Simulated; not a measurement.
**Two runs on C2H6Cl3NSi**

System: C2H6Cl3NSi.
Method of the first run: RKS PBE0-D4/def2-TZVP.

The geometry comes from this level: r2SCAN-D4/def2-SVP. Text and figures count atoms from 1; the logs count them from 0 in places.

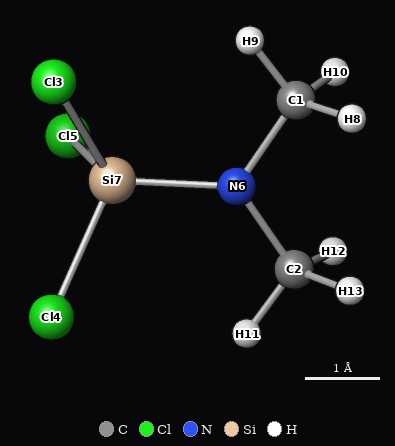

The structure (ball-and-stick view, seen at a tilt; atoms are numbered from 1 in the order of the input).

## Input file, the first run
```yaml
crystal:
  periodic: [false, false, false]
  atoms:
    - {symbol: C, position_ang: [1.079765, -0.562333, 0.900717]}
    - {symbol: C, position_ang: [-1.057940, 0.600017, 0.892011]}
    - {symbol: Cl, position_ang: [1.901416, -0.061229, -2.362316]}
    - {symbol: Cl, position_ang: [-1.003923, 1.612719, -2.365517]}
    - {symbol: Cl, position_ang: [-0.978387, -1.692928, -2.267407]}
    - {symbol: N, position_ang: [0.074375, 0.129290, 0.109823]}
    - {symbol: Si, position_ang: [-0.000787, -0.003664, -1.586825]}
    - {symbol: H, position_ang: [1.464208, 0.106530, 1.691888]}
    - {symbol: H, position_ang: [1.930400, -0.864346, 0.274395]}
    - {symbol: H, position_ang: [0.668557, -1.466474, 1.390304]}
    - {symbol: H, position_ang: [-1.769577, 1.148593, 0.259420]}
    - {symbol: H, position_ang: [-1.597099, -0.235011, 1.380136]}
    - {symbol: H, position_ang: [-0.710998, 1.288824, 1.683369]}
basis:
  gaussian: {orbitals: def2-TZVP, initial_orbitals: start.molden}
hamiltonian: {xc: pbe0, dispersion: d4}
scf: {omitted_lower_state_checks: [starts]}
output: {orbitals: {seedname: orbitals}}
```

Command:
```bash
dft run in.yaml --threads 4 --pin off --events-out ev --progress --plain --max-ram 4787MiB
```

Hardware: 4 threads of Arm Neoverse V2, 23 GiB of memory available, shared host.

## Output (the first run)
```
Functional definition: PBE0
  parameter a = 0.25
  parameter kappa = 0.804
  parameter beta = 0.06672455060314922
  exchange = (1 - a)*pbe_x(kappa = kappa, mu = beta*pi^2/3) + a*exact_x
  correlation = pbe_c(beta = beta)
these checks for a lower state are left out or cut short: starts
1851 factors; their error is unknown
mean field evaluation 1: about -48942.4392 eV, gradient 2.5e2 eV
mean field evaluation 2: about -48995.1100 eV, gradient 8.2e1 eV
mean field evaluation 4: about -49084.1947 eV, gradient 3.8e1 eV
mean field evaluation 8: about -49095.3378 eV, gradient 1.5e-3 eV
mean field -49095.33778581 eV, -1804.2203856132 hartree, gradient 1.8e-5 eV, S^2 0.000000; 0 other end points of the search recorded, 0 dependent functions left out
reference -49095.33782195 eV, -1804.2203869414 hartree; 45, 45 occupied and 232, 232 virtual orbitals, 1851 factors
Total energy: -49095.74253856 eV, -1804.2352600027 hartree
Checks for a lower state left out: starts
```

The input of the second run differs as follows (lines with − go, lines with + come):
```diff
-  gaussian: {orbitals: def2-TZVP, initial_orbitals: start.molden}
+  gaussian: {orbitals: def2-SVP, initial_orbitals: start.molden}
```

What does this change do to the results?

The total energy of the second run is 457.3 kcal/mol higher, which measures the change of settings and not a stability. The HOMO goes from −7.19 to −7.12 eV. The LUMO goes from 0.08 to 0.49 eV. The basis functions go from 277 to 144. On the same kind of shared host the second run took about 0.32 times as long.

## Output (the second run)
```
Functional definition: PBE0
  parameter a = 0.25
  parameter kappa = 0.804
  parameter beta = 0.06672455060314922
  exchange = (1 - a)*pbe_x(kappa = kappa, mu = beta*pi^2/3) + a*exact_x
  correlation = pbe_c(beta = beta)
these checks for a lower state are left out or cut short: starts
1392 factors; integrals over basis functions are off by at most 1.2e-3 eV
mean field evaluation 1: about -49075.1359 eV, gradient 7.6e0 eV
mean field evaluation 2: about -49075.2963 eV, gradient 1.1e-1 eV
mean field evaluation 4: about -49075.5067 eV, gradient 1.5e-3 eV
mean field -49075.50672485 eV, -1803.4916075649 hartree, gradient 3.1e-5 eV, S^2 0.000000; 0 other end points of the search recorded, 0 dependent functions left out
reference -49075.50675174 eV, -1803.4916085532 hartree; 45, 45 occupied and 99, 99 virtual orbitals, 1392 factors
Total energy: -49075.91146836 eV, -1803.5064816145 hartree
Checks for a lower state left out: starts
```

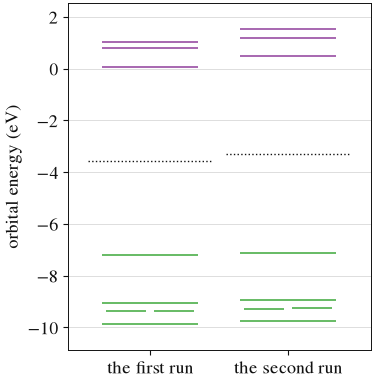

The five highest filled and three lowest empty orbital energies of the two runs; the dotted lines part filled from empty levels. The HOMO–LUMO gap is 7.27 eV in the first run and 7.61 eV in the second run.

## The two runs side by side

| quantity | the first run | the second run |
| --- | --- | --- |
| outcome | converged | converged |
| total energy (hartree) | −1804.235260 | −1803.506482 |
| HOMO (eV) | −7.19 | −7.12 |
| LUMO (eV) | 0.08 | 0.49 |
| basis functions | 277 | 144 |
| wall time (shared host) | 8.5 s | 2.8 s |
